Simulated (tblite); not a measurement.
## CH$_{5}$BSSi: molecular dynamics

The run: molecular dynamics of CH$_{5}$BSSi. Method and program: GFN1-xTB, R-SCC (tblite 0.8.0).

The geometry comes from this level: GFN2-xTB.

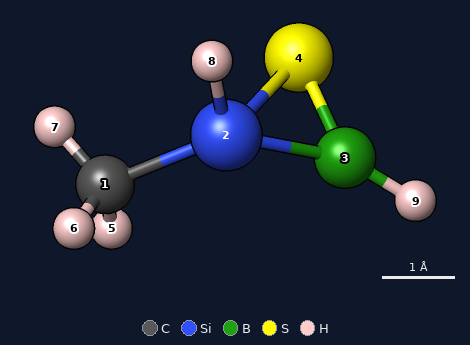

*The structure as given in the input (ball-and-stick view, seen at a tilt; atoms are numbered from 1 in the order of the input).*

Input file (calc.py):
```python
"""GFN1-xTB molecular dynamics with ASE"""
import json
import numpy as np
from ase.io import read
from tblite.ase import TBLite
from ase.units import Hartree
from ase.units import Debye
from ase import units
from ase.md.velocitydistribution import MaxwellBoltzmannDistribution, Stationary, ZeroRotation
from ase.md.verlet import VelocityVerlet

system = read("geom.xyz")
start = system.get_positions()

system.calc = TBLite(method="GFN1-xTB", verbosity=0)
MaxwellBoltzmannDistribution(system, temperature_K=300, rng=np.random.default_rng(813))
Stationary(system)
ZeroRotation(system)
dyn = VelocityVerlet(system, timestep=2.0 * units.fs, trajectory="md.traj", logfile="-", loginterval=2)
dyn.run(30)
print(f"E: {system.get_potential_energy() / Hartree:.6f} Eh")
print(f"Dipole: {np.linalg.norm(system.get_dipole_moment()) / Debye:.4f} D")
print("Charges:", np.round(system.get_charges(), 4))
print("Final positions (angstrom):")
for a in system:
    print(f"{a.symbol:<2} {a.x:12.6f} {a.y:12.6f} {a.z:12.6f}")
json.dump(dict(energy=system.get_potential_energy(), forces=system.get_forces().tolist(), dipole=system.get_dipole_moment().tolist(), charges=system.get_charges().tolist(),
               symbols=system.get_chemical_symbols(), start=start.tolist(), final=system.positions.tolist()), open("results.json", "w"))
```

File geom.xyz:
```
9

C     -0.465900     1.375230    -0.022350
Si     0.386790    -0.246130    -0.526900
B      0.848690    -1.658370     0.669430
S     -0.805730    -2.033120     0.249070
H     -0.647730     1.409970     1.048840
H      0.150500     2.230550    -0.281910
H     -1.423750     1.496440    -0.522220
H      0.360090    -0.375180    -1.985950
H      1.597040    -2.199390     1.371990
```

Run as:
```bash
python calc.py
```

Log:
```
Time[ps]      Etot[eV]     Epot[eV]     Ekin[eV]    T[K]
0.0000        -319.5878    -319.7920       0.2042   175.5
0.0040        -319.5867    -319.7105       0.1237   106.4
0.0080        -319.5869    -319.7174       0.1305   112.1
0.0120        -319.5870    -319.7935       0.2065   177.5
0.0160        -319.5869    -319.8488       0.2620   225.2
0.0200        -319.5886    -319.9282       0.3397   292.0
0.0240        -319.5890    -319.9823       0.3932   338.0
0.0280        -319.5887    -319.9385       0.3498   300.7
0.0320        -319.5875    -319.8263       0.2388   205.3
0.0360        -319.5867    -319.7104       0.1237   106.3
0.0400        -319.5869    -319.6923       0.1054    90.6
0.0440        -319.5873    -319.7709       0.1836   157.9
0.0480        -319.5879    -319.8231       0.2351   202.1
0.0520        -319.5882    -319.8505       0.2623   225.5
0.0560        -319.5883    -319.9018       0.3136   269.5
0.0600        -319.5880    -319.9357       0.3477   298.9
E: -11.757421 Eh
Dipole: 2.3013 D
Charges: [-0.184   0.1896  0.1501 -0.1765  0.0442  0.0469  0.053  -0.0595 -0.0639]
Final positions (angstrom):
C     -0.436378     1.364916    -0.027651
Si     0.322888    -0.299831    -0.499278
B      0.978717    -1.600209     0.767112
S     -0.815925    -2.004943     0.189127
H     -0.098867     1.667151     0.992895
H     -0.146325     2.239255    -0.623598
H     -1.546130     1.394256    -0.014942
H      0.597602    -0.232327    -1.939649
H      1.588345    -2.406744     1.368538
```

Trajectory as extended XYZ (Å, eV, eV/Å), 16 frames, from step=0 to step=30:
```
9
Properties=species:S:1:pos:R:3:forces:R:3 step=0 time_fs=0.0 energy=-319.79199 temperature=175.5
C    -0.4659    1.3752   -0.0223    0.3469  -0.3349  -0.1289
Si    0.3868   -0.2461   -0.5269   -1.1640  -0.8452  -0.2132
B     0.8487   -1.6584    0.6694    1.4719   0.2018   0.3214
S    -0.8057   -2.0331    0.2491   -0.8095   0.6029  -0.7509
H    -0.6477    1.4100    1.0488   -0.0819   0.1302   0.2357
H     0.1505    2.2306   -0.2819    0.0214   0.3651  -0.0067
H    -1.4238    1.4964   -0.5222   -0.2288   0.1130  -0.0918
H     0.3601   -0.3752   -1.9860    0.1374   0.0967   0.2274
H     1.5970   -2.1994    1.3720    0.3065  -0.3297   0.4071
9
Properties=species:S:1:pos:R:3:forces:R:3 step=2 time_fs=4.0 energy=-319.71048 temperature=106.4
C    -0.4631    1.3664   -0.0292   -0.3407   0.3088   0.0067
Si    0.3909   -0.2426   -0.5317   -0.9175  -0.9941   0.1103
B     0.8231   -1.6771    0.6903    2.7035   0.3109   0.4408
S    -0.7987   -2.0263    0.2490   -1.6453   0.3372  -0.8662
H    -0.6537    1.3802    1.0501    0.2950   0.2652   0.0976
H     0.0968    2.2687   -0.3296   -0.1848  -0.1637   0.2972
H    -1.4778    1.4864   -0.4430    0.2017  -0.0712  -0.2211
H     0.3254   -0.3264   -1.9841    0.1754  -0.0403   0.0777
H     1.6490   -2.2569    1.3294   -0.2873   0.0472   0.0570
9
Properties=species:S:1:pos:R:3:forces:R:3 step=4 time_fs=8.0 energy=-319.71735 temperature=112.1
C    -0.4644    1.3609   -0.0355   -0.8273   0.3416   0.6686
Si    0.3899   -0.2445   -0.5357   -0.7423  -1.2377   0.7249
B     0.8342   -1.6910    0.7166    2.1431   0.5935  -0.1980
S    -0.7992   -2.0178    0.2449   -1.2745   0.3988  -0.7347
H    -0.6184    1.3888    1.0648    0.3236   0.1818  -0.2853
H     0.0221    2.2911   -0.3375    0.1471   0.0003   0.1157
H    -1.5062    1.4663   -0.3975    0.2974  -0.2023  -0.2097
H     0.3175   -0.2834   -1.9723    0.2072  -0.1486  -0.2290
H     1.6648   -2.3118    1.3015   -0.2743   0.0726   0.1475
9
Properties=species:S:1:pos:R:3:forces:R:3 step=6 time_fs=12.0 energy=-319.79354 temperature=177.5
C    -0.4748    1.3597   -0.0342    0.1755   0.2928   0.3068
Si    0.3847   -0.2532   -0.5360   -0.6829  -1.3835   0.7762
B     0.8748   -1.6963    0.7397    0.4650   0.9730  -1.1220
S    -0.8056   -2.0073    0.2373   -0.1974   0.6208  -0.4437
H    -0.5384    1.4245    1.0501   -0.0950   0.0115   0.3883
H    -0.0326    2.3117   -0.3292    0.2633  -0.0097  -0.2097
H    -1.5001    1.4174   -0.3849   -0.3725  -0.1172  -0.1870
H     0.3415   -0.2624   -1.9888    0.2499  -0.1754   0.0349
H     1.6449   -2.3603    1.2994    0.1940  -0.2121   0.4560
9
Properties=species:S:1:pos:R:3:forces:R:3 step=8 time_fs=16.0 energy=-319.84883 temperature=225.2
C    -0.4843    1.3625   -0.0284    0.2115   0.3763   0.3554
Si    0.3758   -0.2694   -0.5321   -0.6884  -1.2355   0.6800
B     0.9234   -1.6889    0.7481   -0.0172   0.3676  -0.9450
S    -0.8130   -1.9939    0.2275    0.6426   0.7144  -0.2049
H    -0.4715    1.4620    1.0750   -0.4080  -0.1225  -0.2602
H    -0.0518    2.3259   -0.3494   -0.0293  -0.3824  -0.2355
H    -1.5309    1.3516   -0.3937    0.3164   0.0788   0.3312
H     0.4032   -0.2677   -2.0002    0.2435  -0.1414   0.3046
H     1.6416   -2.4296    1.3568   -0.2711   0.3448  -0.0257
9
Properties=species:S:1:pos:R:3:forces:R:3 step=10 time_fs=20.0 energy=-319.92823 temperature=292.0
C    -0.4905    1.3690   -0.0183    0.5722  -0.5572   0.1073
Si    0.3632   -0.2923   -0.5243   -0.6678  -0.8211   0.8562
B     0.9717   -1.6759    0.7429   -0.5017   0.0719  -0.6985
S    -0.8175   -1.9770    0.2167    0.9896   0.6083  -0.0687
H    -0.4631    1.4835    1.0724   -0.3236  -0.0017  -0.0222
H    -0.0702    2.2928   -0.4065    0.0609   0.0978  -0.2411
H    -1.5278    1.2972   -0.3599   -0.0839   0.2026   0.1818
H     0.5019   -0.2943   -1.9704    0.1959  -0.0687   0.0807
H     1.6036   -2.4518    1.4143   -0.2415   0.4681  -0.1955
9
Properties=species:S:1:pos:R:3:forces:R:3 step=12 time_fs=24.0 energy=-319.98227 temperature=338.0
C    -0.4896    1.3694   -0.0074    0.5667  -0.7042  -0.5057
Si    0.3469   -0.3197   -0.5119   -0.5299  -0.0902   0.6885
B     1.0126   -1.6610    0.7274   -1.0393   0.3654  -0.7303
S    -0.8174   -1.9574    0.2056    0.8396   0.2265   0.0294
H    -0.5008    1.5063    1.0689    0.0896   0.2163   0.2535
H    -0.0834    2.2644   -0.4946   -0.0934  -0.0931   0.2025
H    -1.5356    1.2719   -0.2999   -0.2139   0.1689  -0.1185
H     0.6302   -0.3311   -1.9275    0.1013   0.0308  -0.0678
H     1.5343   -2.4109    1.4494    0.2792  -0.1204   0.2483
9
Properties=species:S:1:pos:R:3:forces:R:3 step=14 time_fs=28.0 energy=-319.93845 temperature=300.7
C    -0.4825    1.3606   -0.0017   -0.4325  -0.6571  -0.0416
Si    0.3277   -0.3473   -0.4961   -0.1277   1.0737  -0.2647
B     1.0399   -1.6422    0.7027   -0.5806  -0.3250   0.3269
S    -0.8134   -1.9367    0.1946    0.2806  -0.5057   0.1991
H    -0.5257    1.5577    1.0895    0.4083   0.0765  -0.5052
H    -0.1075    2.2269   -0.5556    0.0068   0.0370   0.3230
H    -1.5655    1.2721   -0.2544    0.4605   0.0675  -0.1173
H     0.7723   -0.3632   -1.8900   -0.1442   0.1281   0.1973
H     1.4989   -2.3773    1.5119    0.1289   0.1050  -0.1176
9
Properties=species:S:1:pos:R:3:forces:R:3 step=16 time_fs=32.0 energy=-319.82628 temperature=205.3
C    -0.4794    1.3436    0.0025    0.0944  -0.4298  -0.4372
Si    0.3080   -0.3690   -0.4816    0.4813   2.3126  -1.0516
B     1.0587   -1.6278    0.6824   -0.1181  -0.8023   1.2423
S    -0.8081   -1.9186    0.1847   -0.4679  -1.4717   0.4670
H    -0.4918    1.6218    1.0523    0.3802  -0.0304   0.2554
H    -0.1286    2.1964   -0.5725    0.2403   0.2069   0.0106
H    -1.5431    1.2812   -0.2289   -0.3003  -0.1355  -0.2230
H     0.8929   -0.3762   -1.8261   -0.3330   0.1784   0.1228
H     1.4848   -2.3306    1.5582    0.0231   0.1720  -0.3864
9
Properties=species:S:1:pos:R:3:forces:R:3 step=18 time_fs=36.0 energy=-319.71041 temperature=106.3
C    -0.4757    1.3218    0.0015    0.1652   0.6043  -0.4161
Si    0.2909   -0.3783   -0.4727    1.0482   2.8433  -1.0680
B     1.0752   -1.6236    0.6784   -0.3585  -0.1901   0.7776
S    -0.8049   -1.9075    0.1769   -0.9880  -2.2508   0.7134
H    -0.4028    1.6779    1.0388    0.0066  -0.3968  -0.0407
H    -0.1184    2.1885   -0.5830    0.0544  -0.2803   0.0049
H    -1.5509    1.2731   -0.2317    0.0539  -0.0488   0.1270
H     0.9652   -0.3623   -1.7480   -0.2817   0.1777  -0.3617
H     1.4787   -2.2658    1.5564    0.3001  -0.4584   0.2637
9
Properties=species:S:1:pos:R:3:forces:R:3 step=20 time_fs=40.0 energy=-319.69231 temperature=90.6
C    -0.4699    1.3069   -0.0045    0.1164   0.6771  -0.0863
Si    0.2794   -0.3723   -0.4695    1.4585   2.2890  -0.9368
B     1.0868   -1.6228    0.6863   -0.4057  -0.1176   0.8251
S    -0.8064   -1.9070    0.1726   -0.9160  -2.3714   0.7734
H    -0.3126    1.6768    1.0238   -0.3013  -0.4420  -0.1187
H    -0.0974    2.1477   -0.5968    0.0227   0.0120  -0.2618
H    -1.5543    1.2579   -0.2174    0.2396   0.1043   0.3077
H     0.9937   -0.3219   -1.7207   -0.2824   0.1073  -0.4271
H     1.5122   -2.2606    1.5821    0.0682  -0.2588  -0.0755
9
Properties=species:S:1:pos:R:3:forces:R:3 step=22 time_fs=44.0 energy=-319.77094 temperature=157.9
C    -0.4620    1.3005   -0.0126    0.5190   0.5408  -0.4488
Si    0.2760   -0.3541   -0.4716    1.6043   0.8409  -0.8223
B     1.0925   -1.6238    0.7057   -0.5641  -0.0867   0.6614
S    -0.8120   -1.9177    0.1719   -0.2826  -1.7686   0.6186
H    -0.2623    1.6154    1.0012   -0.1149   0.0944   0.4915
H    -0.0745    2.1059   -0.6448   -0.1278   0.1457  -0.0266
H    -1.5333    1.2574   -0.1610   -0.4290   0.1595   0.0672
H     0.9775   -0.2658   -1.7538   -0.3850  -0.0328  -0.0378
H     1.5560   -2.2943    1.5967   -0.2200   0.1067  -0.5033
9
Properties=species:S:1:pos:R:3:forces:R:3 step=24 time_fs=48.0 energy=-319.82306 temperature=202.1
C    -0.4490    1.3015   -0.0248   -0.4331   0.8417   0.4712
Si    0.2811   -0.3313   -0.4779    1.2388  -0.7669  -0.3072
B     1.0895   -1.6252    0.7334   -1.2445   0.5713  -0.5048
S    -0.8190   -1.9368    0.1741    0.5256  -0.8490   0.3898
H    -0.2326    1.5620    1.0309   -0.0550   0.2209  -0.4373
H    -0.0707    2.0859   -0.6950   -0.2224   0.2036   0.3692
H    -1.5557    1.2812   -0.0922    0.3914   0.1519  -0.0795
H     0.9052   -0.2145   -1.7964   -0.2426  -0.1531   0.0411
H     1.5724   -2.3196    1.5454    0.0418  -0.2204   0.0574
9
Properties=species:S:1:pos:R:3:forces:R:3 step=26 time_fs=52.0 energy=-319.85055 temperature=225.5
C    -0.4406    1.3127   -0.0318   -0.4932   0.6190   0.5622
Si    0.2930   -0.3124   -0.4860    0.5714  -1.6287   0.2235
B     1.0694   -1.6193    0.7549   -1.3453   0.4276  -0.8183
S    -0.8235   -1.9601    0.1783    1.1097  -0.0425   0.2108
H    -0.2086    1.5444    1.0119    0.1944   0.4294   0.0153
H    -0.0967    2.1004   -0.6963    0.0191   0.4464   0.1651
H    -1.5352    1.3263   -0.0364   -0.0745  -0.0125  -0.2466
H     0.7971   -0.1860   -1.8357    0.0218  -0.2189  -0.1398
H     1.5915   -2.3726    1.4954   -0.0034  -0.0198   0.0278
9
Properties=species:S:1:pos:R:3:forces:R:3 step=28 time_fs=56.0 energy=-319.90185 temperature=269.5
C    -0.4380    1.3326   -0.0321   -0.0316   1.0034   0.3108
Si    0.3080   -0.3021   -0.4931   -0.0247  -1.4920   0.1692
B     1.0306   -1.6079    0.7652   -0.8915  -0.3195  -0.5484
S    -0.8228   -1.9837    0.1835    1.3134   0.4899   0.0957
H    -0.1581    1.5886    0.9924    0.0869   0.2477   0.1829
H    -0.1234    2.1730   -0.6684    0.0180  -0.0777   0.1421
H    -1.5246    1.3702   -0.0152   -0.2914  -0.1353  -0.1432
H     0.6900   -0.1908   -1.8919    0.0987  -0.2451   0.0504
H     1.6076   -2.4248    1.4475   -0.2777   0.5285  -0.2593
9
Properties=species:S:1:pos:R:3:forces:R:3 step=30 time_fs=60.0 energy=-319.93573 temperature=298.9
C    -0.4364    1.3649   -0.0277   -0.1144   0.8984   0.7648
Si    0.3229   -0.2998   -0.4993   -0.5737  -0.7344  -0.0555
B     0.9787   -1.6002    0.7671   -0.7529  -0.2360  -0.7751
S    -0.8159   -2.0049    0.1891    1.0896   0.7359  -0.0088
H    -0.0989    1.6671    0.9929   -0.3773  -0.2339  -0.2956
H    -0.1463    2.2393   -0.6236    0.0641  -0.2005  -0.2450
H    -1.5461    1.3943   -0.0149    0.4523  -0.1591   0.0702
H     0.5976   -0.2323   -1.9397    0.1120  -0.1900   0.3054
H     1.5883   -2.4067    1.3685    0.1002   0.1197   0.2395
```

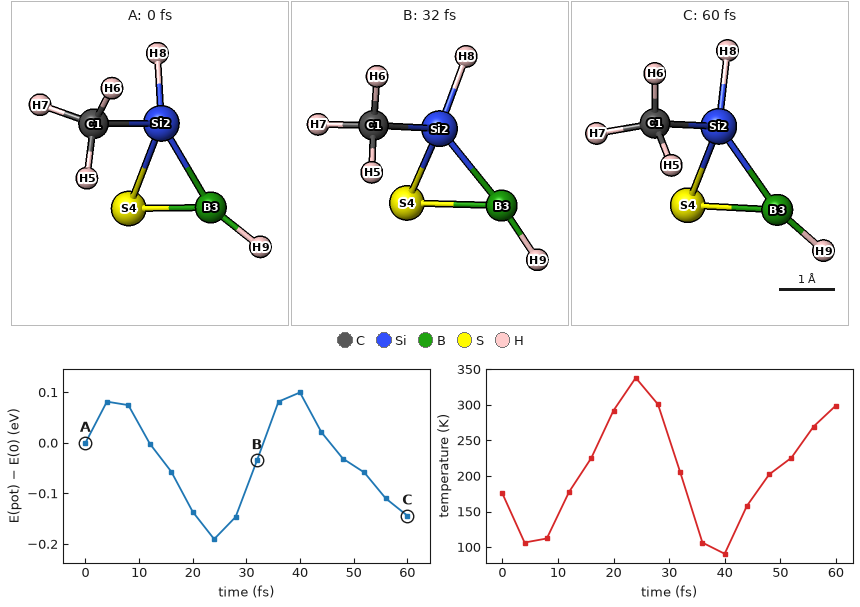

*Frames of the molecular dynamics (ball-and-stick, seen at a tilt) above the curves, on which the letters mark them.*

The trajectory kept here has 16 frames over 60 fs. The temperature starts at 176 K, ranges from 91 to 338 K and averages 195 K over the second half. The potential energy ends 0.144 eV below its first value. After an unweighted best fit of the last frame on the first, the root-mean-square displacement is 0.32 Å.

Key numbers:

| quantity | value |
| --- | --- |
| outcome | finished |
| mean temperature over the second half | 195 K |
| trajectory | 16 frames kept, 60 fs |
| potential energy (last step) | −11.757421 hartree |
| largest force (last step) | 1.315 eV/Å |
| dipole moment (last step) | 2.30 D |
| hardware | 1 thread of Intel Xeon @ 2.50GHz (Skylake/Cascade Lake), 189 GiB of memory available, shared host |
| wall time | 1.8 s |
| peak memory | 0.11 GiB |

Notes:

Settings chosen away from the usual ones: time_step. These settings are looser than, or depart from, a standard set-up, so the numbers are not reference values for this system. So short a trajectory is not equilibrated.
